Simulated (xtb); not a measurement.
## Geometry relaxation, with input and output: C2H7Sb (part 1 of 4)

- system: C2H7Sb
- method: GFN2-xTB (xtb 6.7.1)

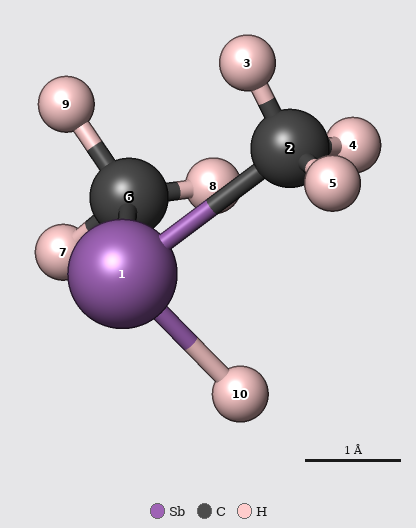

*The input geometry (ball-and-stick view, seen at a tilt; atoms are numbered from 1 in the order of the input). Sticks mark near contacts.*

Bond lengths as drawn: C–H 0.99 to 1.18 Å, C–Sb 2.11 to 2.27 Å and H–Sb 1.85 Å.

Input (mol.xyz)
```
10
start
Sb    -0.36971    -0.55349     1.26429
C      1.49013    -0.62147    -0.03527
H      1.98830     0.20912     0.26755
H      1.25500    -0.57791    -0.99600
H      2.00252    -1.49130     0.15587
C     -1.16064     0.89914    -0.04441
H     -2.23431     1.08163     0.21509
H     -1.05422     0.77021    -1.02800
H     -0.84237     1.99023     0.28759
H     -1.07510    -1.85578     0.15235
```

Run on 1 thread of Intel Xeon @ 2.50GHz (Skylake/Cascade Lake), 189 GiB of memory available, shared host.

Launched with:
```bash
xtb mol.xyz --gfn 2 --ohess normal > run.log 2> xtb.err
```

What the program printed
```
* xtb version 6.7.1
   ID    Z sym.   atoms
    1   51 Sb     1
    2    6 C      2, 6
    3    1 H      3-5, 7-10

           -------------------------------------------------
          |                Calculation Setup                |
           -------------------------------------------------

          program call               : xtb mol.xyz --gfn 2 --ohess normal
          coordinate file            : mol.xyz
          omp threads                :                     1

           -------------------------------------------------
          |                 G F N 2 - x T B                 |
           -------------------------------------------------

      * Hamiltonian:
        H0-scaling (s, p, d)           1.850000    2.230000    2.230000
        zeta-weighting                 0.500000
      * Dispersion:
        s8                             2.700000
        a1                             0.520000
        a2                             5.000000
        s9                             5.000000
      * Repulsion:
        kExp                           1.500000    1.000000
        rExp                           1.000000
      * Coulomb:
        alpha                          2.000000
        third order                    shell-resolved
        anisotropic                    true
        a3                             3.000000
        a5                             4.000000
        cn-shift                       1.200000
        cn-exp                         4.000000
        max-rad                        5.000000

          ...................................................
          :                      SETUP                      :
          :.................................................:
          :  # basis functions                  25          :
          :  # atomic orbitals                  24          :
          :  # shells                           14          :
          :  # electrons                        20          :
          :  max. iterations                   250          :
          :  Hamiltonian                  GFN2-xTB          :
          :  restarted?                      false          :
          :  GBSA solvation                  false          :
          :  PC potential                    false          :
          :  electronic temp.          300.0000000     K    :
          :  accuracy                    1.0000000          :
          :  -> integral cutoff          0.2500000E+02      :
          :  -> integral neglect         0.1000000E-07      :
          :  -> SCF convergence          0.1000000E-05 Eh   :
          :  -> wf. convergence          0.1000000E-03 e    :
          :  Broyden damping             0.4000000          :
          :  net charge                          0          :
          :  unpaired electrons                  0          :
          ...................................................

 iter      E             dE          RMSdq      gap      omega  full diag
   1    -10.1278244 -0.101278E+02  0.641E+00    4.05       0.0  T
   2    -10.1526688 -0.248444E-01  0.428E+00    4.23       1.0  T
   3    -10.1529943 -0.325445E-03  0.210E+00    4.21       1.0  T
   4    -10.1522781  0.716190E-03  0.930E-01    4.24       1.0  T
   5    -10.1533931 -0.111505E-02  0.297E-01    4.18       1.0  T
   6    -10.1535697 -0.176551E-03  0.158E-01    4.20       1.0  T
   7    -10.1535929 -0.231971E-04  0.193E-02    4.20       1.6  T
   8    -10.1535929 -0.870278E-07  0.914E-03    4.20       3.5  T
   9    -10.1535930 -0.356888E-07  0.471E-03    4.20       6.7  T
  10    -10.1535930 -0.551800E-08  0.129E-03    4.20      24.5  T
  11    -10.1535930 -0.285038E-09  0.809E-04    4.20      39.1  T
  12    -10.1535930 -0.142833E-09  0.151E-04    4.20     209.4  T

   *** convergence criteria satisfied after 12 iterations ***

         #    Occupation            Energy/Eh            Energy/eV
      -------------------------------------------------------------
         1        2.0000           -0.7867160             -21.4076
       ...           ...                  ...                  ...
         4        2.0000           -0.4793952             -13.0450
         5        2.0000           -0.4707174             -12.8089
         6        2.0000           -0.4635817             -12.6147
         7        2.0000           -0.4530148             -12.3272
         8        2.0000           -0.4037793             -10.9874
         9        2.0000           -0.3888314             -10.5806
        10        2.0000           -0.3742040             -10.1826 (HOMO)
        11                         -0.2200229              -5.9871 (LUMO)
        12                         -0.1954914              -5.3196
        13                         -0.0391394              -1.0650
        14                          0.0175706               0.4781
        15                          0.0287196               0.7815
       ...                                ...                  ...
        24                          0.5714015              15.5486
      -------------------------------------------------------------
                  HL-Gap            0.1541811 Eh            4.1955 eV
             Fermi-level           -0.2971135 Eh           -8.0849 eV

 SCC (total)                   0 d,  0 h,  0 min,  0.011 sec
 SCC setup                      ...        0 min,  0.000 sec (  1.673%)
 Dispersion                     ...        0 min,  0.000 sec (  0.781%)
 classical contributions        ...        0 min,  0.000 sec (  0.300%)
 integral evaluation            ...        0 min,  0.002 sec ( 13.762%)
 iterations                     ...        0 min,  0.006 sec ( 54.102%)
 molecular gradient             ...        0 min,  0.003 sec ( 26.083%)
 printout                       ...        0 min,  0.000 sec (  3.034%)

         :::::::::::::::::::::::::::::::::::::::::::::::::::::
         ::                     SUMMARY                     ::
         :::::::::::::::::::::::::::::::::::::::::::::::::::::
         :: total energy              -9.995335809045 Eh    ::
         :: gradient norm              0.199316548745 Eh/a0 ::
         :: HOMO-LUMO gap              4.195482107455 eV    ::
         ::.................................................::
         :: SCC energy               -10.153589998211 Eh    ::
         :: -> isotropic ES            0.014601054337 Eh    ::
         :: -> anisotropic ES          0.003645843366 Eh    ::
         :: -> anisotropic XC          0.004395918328 Eh    ::
         :: -> dispersion             -0.005241863511 Eh    ::
         :: repulsion energy           0.158254189166 Eh    ::
         :: add. restraining           0.000000000000 Eh    ::
         :: total charge               0.000000000000 e     ::
         :::::::::::::::::::::::::::::::::::::::::::::::::::::

      -----------------------------------------------------------
     |                   =====================                   |
     |                        A N C O P T                        |
     |                   =====================                   |
     |               Approximate Normal Coordinate               |
     |                Rational Function Optimizer                |
      -----------------------------------------------------------
      -----------------------------------------------------------
     |                   =====================                   |
     |                        A N C O P T                        |
     |                   =====================                   |
     |               Approximate Normal Coordinate               |
     |                Rational Function Optimizer                |
      -----------------------------------------------------------

          ...................................................
          :                      SETUP                      :
          :.................................................:
          :   optimization level            normal          :
          :   max. optcycles                   200          :
          :   ANC micro-cycles                  20          :
          :   degrees of freedom                24          :
          :.................................................:
          :   RF solver                   davidson          :
          :   write xtbopt.log                true          :
          :   linear?                        false          :
          :   energy convergence         0.5000000E-05 Eh   :
          :   grad. convergence          0.1000000E-02 Eh/α :
          :   maxmium RF displ.          1.0000000          :
          :   Hlow (freq-cutoff)         0.1000000E-01      :
          :   Hmax (freq-cutoff)         5.0000000          :
          :   S6 in model hess.         20.0000000          :
          ...................................................

generating ANC from exact Hessian ...
Using Lindh-Hessian (1995)
 Shifting diagonal of input Hessian by    9.1154958663080213E-003
 Lowest  eigenvalues of input Hessian
    0.000000    0.000000    0.000000    0.000000    0.000000    0.000000
    0.010000    0.010160    0.010571    0.010683    0.010997    0.015232
    0.017133    0.017722    0.023908    0.056947    0.071273    0.091813
 Highest eigenvalues
    0.681737    0.763992    0.831665    1.278667    1.403217    1.455713

........................................................................
.............................. CYCLE    1 ..............................
........................................................................

 iter      E             dE          RMSdq      gap      omega  full diag
   1    -10.1535930 -0.101536E+02  0.200E-05    4.20       0.0  T
   2    -10.1535930 -0.266454E-13  0.860E-06    4.20    3676.0  T
   3    -10.1535930  0.142109E-13  0.124E-05    4.20    2543.3  T
     SCC iter.                  ...        0 min,  0.002 sec
     gradient                   ...        0 min,  0.003 sec
 * total energy  :    -9.9953358 Eh     change       -0.6142642E-11 Eh
   gradient norm :     0.1993157 Eh/α   predicted     0.0000000E+00 (-100.00%)
   displ. norm   :     0.4214712 α      lambda       -0.5443492E-01
   maximum displ.:     0.2516494 α      in ANC's #12, #11, #20, ...

........................................................................
.............................. CYCLE    2 ..............................
........................................................................

 iter      E             dE          RMSdq      gap      omega  full diag
   1    -10.1492103 -0.101492E+02  0.147E+00    4.81       0.0  T
   2    -10.1498521 -0.641786E-03  0.109E+00    4.84       1.0  T
   3    -10.1500373 -0.185220E-03  0.752E-01    4.81       1.0  T
   4    -10.1501336 -0.963226E-04  0.196E-01    4.83       1.0  T
   5    -10.1501237  0.992952E-05  0.239E-01    4.82       1.0  T
   6    -10.1501757 -0.519722E-04  0.806E-02    4.83       1.0  T
   7    -10.1501769 -0.120340E-05  0.344E-02    4.83       1.0  T
   8    -10.1501770 -0.152813E-06  0.930E-03    4.83       3.4  T
   9    -10.1501771 -0.159465E-07  0.260E-03    4.83      12.2  T
  10    -10.1501771 -0.106649E-08  0.333E-04    4.83      94.9  T
  11    -10.1501771 -0.496776E-10  0.395E-05    4.83     801.4  T
     SCC iter.                  ...        0 min,  0.005 sec
     gradient                   ...        0 min,  0.003 sec
 * total energy  :   -10.0262140 Eh     change       -0.3087822E-01 Eh
   gradient norm :     0.0540088 Eh/α   predicted    -0.3205231E-01 (   3.80%)
   displ. norm   :     0.3050663 α      lambda       -0.8194242E-02
   maximum displ.:     0.1691840 α      in ANC's #5, #10, #8, ...

........................................................................
.............................. CYCLE    3 ..............................
........................................................................

 iter      E             dE          RMSdq      gap      omega  full diag
   1    -10.1426824 -0.101427E+02  0.123E+00    4.68       0.0  T
   2    -10.1427214 -0.390459E-04  0.830E-01    4.67       1.0  T
   3    -10.1423689  0.352507E-03  0.348E-01    4.69       1.0  T
   4    -10.1427607 -0.391824E-03  0.865E-02    4.68       1.0  T
   5    -10.1427618 -0.108657E-05  0.354E-02    4.68       1.0  T
   6    -10.1427620 -0.200971E-06  0.948E-03    4.68       3.3  T
   7    -10.1427620  0.281233E-10  0.142E-02    4.68       2.2  T
   8    -10.1427621 -0.306356E-07  0.372E-03    4.68       8.5  T
   9    -10.1427621 -0.384520E-08  0.102E-03    4.68      31.0  T
  10    -10.1427621 -0.339389E-09  0.149E-04    4.68     212.7  T
  11    -10.1427621 -0.346034E-11  0.248E-05    4.68    1273.4  T
     SCC iter.                  ...        0 min,  0.005 sec
     gradient                   ...        0 min,  0.003 sec
 * total energy  :   -10.0282619 Eh     change       -0.2047870E-02 Eh
   gradient norm :     0.0187196 Eh/α   predicted    -0.4478425E-02 ( 118.69%)
   displ. norm   :     0.2139505 α      lambda       -0.2348708E-02
   maximum displ.:     0.1525963 α      in ANC's #5, #1, #10, ...

........................................................................
.............................. CYCLE    4 ..............................
........................................................................

 iter      E             dE          RMSdq      gap      omega  full diag
   1    -10.1471966 -0.101472E+02  0.764E-01    4.78       0.0  T
   2    -10.1472175 -0.208490E-04  0.519E-01    4.78       1.0  T
   3    -10.1471653  0.521621E-04  0.185E-01    4.77       1.0  T
   4    -10.1472225 -0.571768E-04  0.728E-02    4.78       1.0  T
   5    -10.1472313 -0.880850E-05  0.420E-02    4.77       1.0  T
   6    -10.1472315 -0.227349E-06  0.133E-02    4.77       2.4  T
   7    -10.1472316 -0.259084E-07  0.825E-03    4.77       3.8  T
   8    -10.1472316 -0.132482E-07  0.269E-03    4.77      11.8  T
   9    -10.1472316 -0.146421E-08  0.351E-04    4.77      90.2  T
  10    -10.1472316 -0.377245E-10  0.923E-05    4.77     342.8  T
     SCC iter.                  ...        0 min,  0.005 sec
     gradient                   ...        0 min,  0.003 sec
 * total energy  :   -10.0292264 Eh     change       -0.9644553E-03 Eh
   gradient norm :     0.0073896 Eh/α   predicted    -0.1228112E-02 (  27.34%)
   displ. norm   :     0.1089109 α      lambda       -0.3696702E-03
   maximum displ.:     0.0693883 α      in ANC's #6, #1, #8, ...

........................................................................
.............................. CYCLE    5 ..............................
........................................................................

 iter      E             dE          RMSdq      gap      omega  full diag
   1    -10.1476693 -0.101477E+02  0.374E-01    4.80       0.0  T
   2    -10.1476717 -0.240541E-05  0.227E-01    4.80       1.0  T
   3    -10.1476696  0.209338E-05  0.748E-02    4.80       1.0  T
   4    -10.1476726 -0.294334E-05  0.250E-02    4.80       1.3  T
   5    -10.1476725  0.122792E-06  0.171E-02    4.80       1.8  T
   6    -10.1476727 -0.213525E-06  0.487E-03    4.80       6.5  T
   7    -10.1476727 -0.347921E-08  0.233E-03    4.80      13.6  T
   8    -10.1476727 -0.643077E-09  0.765E-04    4.80      41.3  T
   9    -10.1476727 -0.874074E-10  0.159E-04    4.80     198.3  T
     SCC iter.                  ...        0 min,  0.004 sec
     gradient                   ...        0 min,  0.003 sec
 * total energy  :   -10.0292758 Eh     change       -0.4944391E-04 Eh
   gradient norm :     0.0051357 Eh/α   predicted    -0.1870266E-03 ( 278.26%)
   displ. norm   :     0.0599295 α      lambda       -0.1681877E-03
   maximum displ.:     0.0433137 α      in ANC's #6, #2, #8, ...
```

Time and hardware: the xtb run behind this (10 atoms in its input) needed 0.73 s of wall time on one thread of Intel Xeon at 2.5 GHz (Skylake/Cascade Lake). The machine was shared, so the time is rough.
